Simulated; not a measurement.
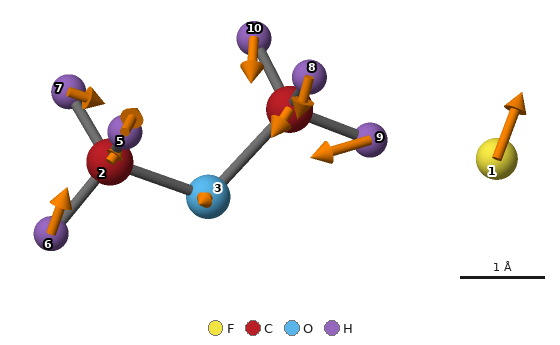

This is a relaxation of C2H6FO (charge −1). The starting structure is drawn; orange arrows show the displacements, magnified 20 times. The two geometries are superimposed by the best rigid fit.

The picture is a ball-and-stick view, seen at a tilt.

Computed with RKS PBE0-D4/def2-TZVPD. Set-up: force threshold 0.005 eV/Å; at most 200 steps.

> Describe the change and its energy.

After 7 accepted moves (9 points after the start) the energy has fallen by 0.034 eV. The largest force component goes from 0.49 to 0.00063 eV/Å. The line search rejected the trial steps at points 4, 7 of the run, counted from 0. The F atom moves most after the best rigid fit: 0.044 Å. By element the largest moves are F 0.044 Å, H 0.040 Å, C 0.022 Å, O 0.011 Å. Near-neighbour distances that change, for instance: C–H 1.146 → 1.120 Å, C–H 1.119 → 1.103 Å, C–O 1.435 → 1.422 Å, C–O 1.396 → 1.385 Å. Cost: 29 s on 4 threads of Arm Neoverse V1, with other jobs on the host.
